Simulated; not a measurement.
**CH4BNOSi (SMILES N=C1OB1[SiH3]): density, localisation and related maps**

Input

```
crystal:
  periodic: [false, false, false]
  atoms:
    - {symbol: N, position_ang: [2.379997, 1.379934, -0.798936]}
    - {symbol: C, position_ang: [1.412219, 0.643191, -0.552984]}
    - {symbol: O, position_ang: [1.192096, -0.682003, -1.035796]}
    - {symbol: B, position_ang: [0.220272, -0.191228, -0.216193]}
    - {symbol: Si, position_ang: [-1.525843, -0.774862, 0.573989]}
    - {symbol: H, position_ang: [2.277108, 2.272233, -0.321759]}
    - {symbol: H, position_ang: [-2.579297, 0.176293, 0.133343]}
    - {symbol: H, position_ang: [-1.876841, -2.152381, 0.146622]}
    - {symbol: H, position_ang: [-1.411212, -0.717476, 2.054614]}
basis:
  gaussian: {orbitals: def2-TZVPP}
hamiltonian: {xc: pbe0, dispersion: d4}
output: {orbitals: {seedname: orbitals}}
```

Run with:

```sh
dft run in.yaml --threads 2 --pin off --events-out ev --progress --plain --max-ram 4352MiB
```

Geometry: PBE0-D4/def2-TZVP.

All numbers below come from RKS PBE0-D4/def2-TZVPP.

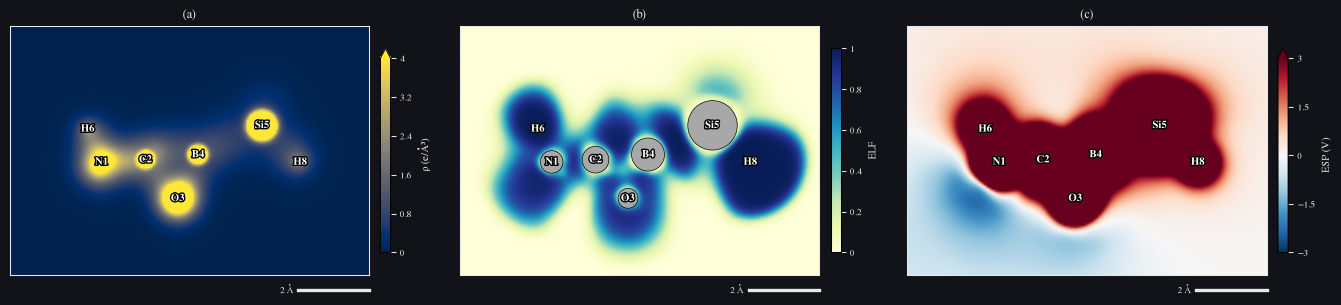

Figure 1. (a) total electron density; (b) ELF; (c) electrostatic potential on the plane of atoms B4, Si5 and H8. Grey discs cover the atomic cores in the ELF map.

> Interpret the plot.

Atoms in the plane: N, C, O, B, Si and H. C–N (1.24 Å): ρ at the midpoint is about 3 e/Å³; the ELF peaks at about 0.90 between the atoms: a multiple bond. B–O (1.36 Å): ρ at the midpoint is about 2.1 e/Å³; the ELF peaks at about 0.85 between the atoms, as expected for a short, strongly polar bond. C–O (1.43 Å): the density is about 2 e/Å³ at the midpoint, with its minimum of 1.7 e/Å³ about 0.5 Å from C; the ELF peaks at about 0.80 between the atoms (a polar covalent bond). C–B (1.49 Å): ρ at the midpoint is about 1.4 e/Å³; the ELF peaks at about 0.80 between the atoms: a covalent bond. Si–B (2.00 Å): ρ is about 0.8 e/Å³ halfway; the ELF peaks at about 1 between the atoms (a shared electron pair). The ELF also peaks beside O3 and N1, away from the bonds: lone-pair regions. In this plane, outside the dense part of the molecule, the potential is most negative (−2.3 V) near N1.

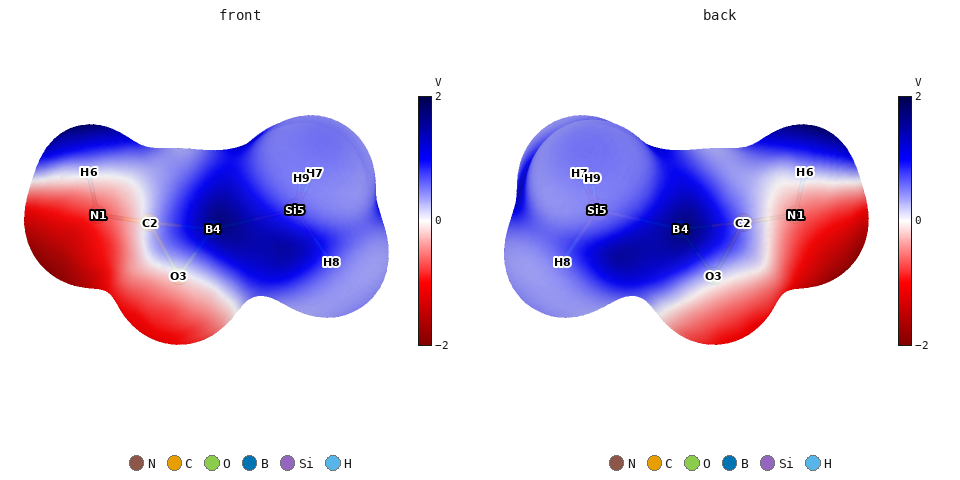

Figure 2. The molecular electrostatic potential painted on the density surface at 0.002 e/bohr³, seen from the front and from behind; red is negative and blue positive.

> Describe the electrostatic potential map.

The most negative region (about −1.8 V) lies over N1, the most positive (about +1.8 V) over H6. N1 is a likely acceptor of a hydrogen bond.

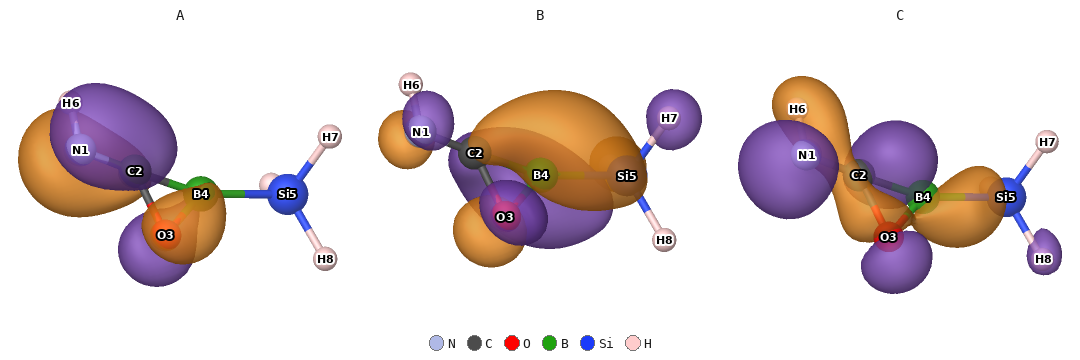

Figure 3. Three frontier orbitals at ±0.1 Å⁻³ᐟ² (orange and purple are the two phases), in no order.

> Which picture is the HOMO−1, the HOMO and the LUMO?

A is the HOMO−1 (−8.85 eV). It lies mainly on N1 (about 50 %), O3 (about 25 %) and C2 (about 20 %); largely a combination of lone pairs on N1 and O3. C is the HOMO (−7.51 eV). It lies mainly on N1 (about 40 %), C2 (about 15 %), O3 (about 15 %), B4 (about 15 %) and Si5 (about 5 %). B is the LUMO (−2.04 eV). By Hirshfeld shares it lies mainly on B4 (about 40 %), O3 (about 20 %), Si5 (about 15 %) and C2 (about 10 %).

> What is the HOMO–LUMO gap?

5.47 eV between the orbital energies.

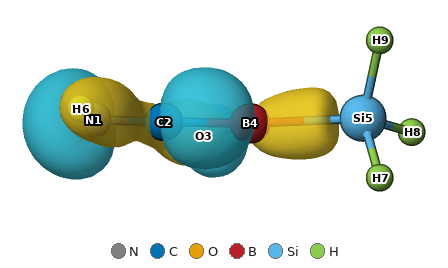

Figure 4. One frontier orbital at ±0.15 Å⁻³ᐟ² (yellow and cyan are the two phases), seen from one side.

> Which orbital is it: HOMO or LUMO?

The HOMO, at −7.51 eV. Its weight (Hirshfeld) is mainly on N1 (about 40 %), C2 (about 15 %), O3 (about 15 %), B4 (about 15 %) and Si5 (about 5 %).

Timing: the PBE0-D4/def2-TZVPP single point behind this (9 atoms in its input) took 2 s (wall time) on 2 threads of Intel Xeon 6975P-C. The host was shared, and the program was a development build.
